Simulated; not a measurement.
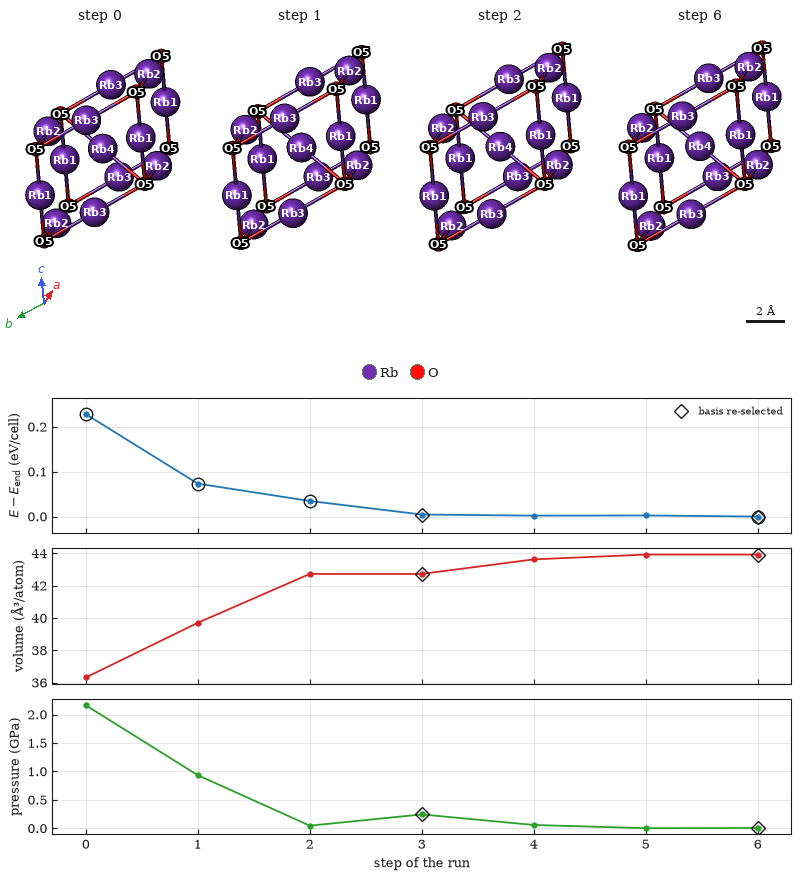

Frames of a relaxation of solid Rb4O (a generated structure, set up in Im-3m), marked on the history of the run. A ball-and-stick model of the cell of the calculation, seen from a free direction.

These are results of DFT PBE, scalar-relativistic, plane waves, PAW, not measurements.

Input
```yaml
crystal:
  lattice:
    - [-3.56739915, 3.56739915, 3.56739915]
    - [3.56739915, -3.56739915, 3.56739915]
    - [3.56739915, 3.56739915, -3.56739915]
  atoms:
    - { symbol: Rb, position: [0.0, 0.0, 0.5] }
    - { symbol: Rb, position: [0.5, 0.0, 0.0] }
    - { symbol: Rb, position: [0.0, 0.5, 0.0] }
    - { symbol: Rb, position: [0.5, 0.5, 0.5] }
    - { symbol: O, position: [0.0, 0.0, 0.0] }
basis:
  ecutwfc: 420
kpoints:
  mp_grid: { grid: [8, 8, 8] }
hamiltonian:
  xc: pbe
scf:
  occupations: { method: gaussian, width: 0.1 }
output:
  forces: true
  stress: true
  eigenvalues: true
  write_density: true
  write_potential: true
  elf: true
  volumetric_format: npy
relax:
  adjacent_minimum: "off"
  f_tol: 0.01
  max_steps: 80
  cell: { stress_tol: 0.05 }
```

Run as
```bash
dft run input.yaml --threads 1 --pin off --max-ram 2560MiB --backend cpu --events-out ev --progress --plain --runs-dir out
```

What happens along the run?

The atoms keep their places relative to the cell (all moves are under 0.005 Å). The drawn cell changes as follows: a = b = c 6.179 → 6.583 Å (+6.5 %); the volume changes by +20.9 %. Near-neighbour distances that change, for instance: Rb1–Rb2 3.567 → 3.801 Å, Rb1–O5 3.089 → 3.292 Å. The space group stays Im-3m (No. 229). The energy falls by 0.228 eV per cell of the calculation in 4 accepted moves (6 points after the start). All forces vanish by symmetry, so only the cell relaxes. The pressure goes from 2.16 to 0.01 GPa. The SCF was repeated twice at an unchanged geometry on a basis and grid sized afresh for the cell, which shifted the energy by 30.1 meV per cell of the calculation at most. Energy changes below include the shifts from bases selected anew. From step 0 to 1: volume +9.3 %, energy −0.155 eV per cell of the calculation. From step 1 to 2: volume +7.6 %, energy −38.7 meV per cell of the calculation. From step 2 to 6: volume +2.8 %, energy −34.7 meV per cell of the calculation.

| step | E − E(0), meV/atom | pressure, GPa | volume, Å³/atom | note |
| --- | --- | --- | --- | --- |
| 0 | 0.00 | 2.16 | 36.320 |  |
| 1 | -30.95 | 0.93 | 39.704 |  |
| 2 | -38.69 | 0.05 | 42.727 |  |
| 3 | -44.72 | 0.24 | 42.727 | same geometry, new basis |
| 4 | -45.21 | 0.06 | 43.630 |  |
| 5 | -45.14 | 0.00 | 43.926 |  |
| 6 | -45.63 | 0.01 | 43.926 | same geometry, new basis |

Run time: the PBE cell relaxation behind this (5 atoms in its input) took 1.9 min of wall time on one thread of Arm Neoverse N1, with a peak memory of 0.48 GiB. The host was shared with other jobs. The program was a development build.
